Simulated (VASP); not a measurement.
# States at the surface and inside: Nb(111)

A slab of 11 layers with Nb(111) faces, not relaxed. Computed with PBE in VASP (a plane-wave cutoff of 300 eV and 12 × 12 × 1 k-points). The map gives each layer's density of states an atom. Energies come in steps of 0.2 eV.

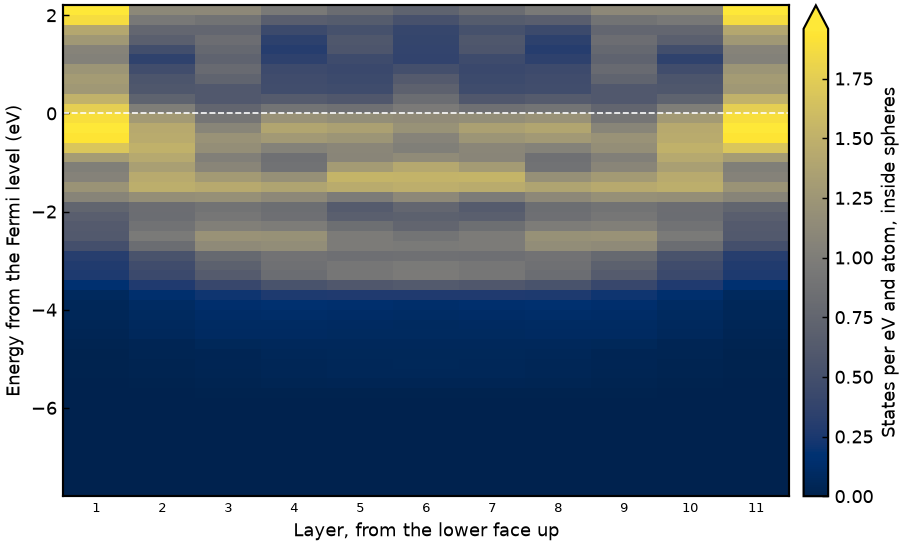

On average between −2 and 0 eV the outermost layers have 1.4 states per eV and atom, the middle layer 1.2. Between 0 and 1 eV the outermost layers have 1.4 states per eV and atom on average, the middle layer 0.72.

The run (VASP, SCF, bands and DOS, PBE, Nb, 11 atoms, k-mesh 12×12×1, cutoff 300 eV) took 7.7 min on 4 MPI ranks of AMD EPYC 7R43 (Zen 3), shared host.
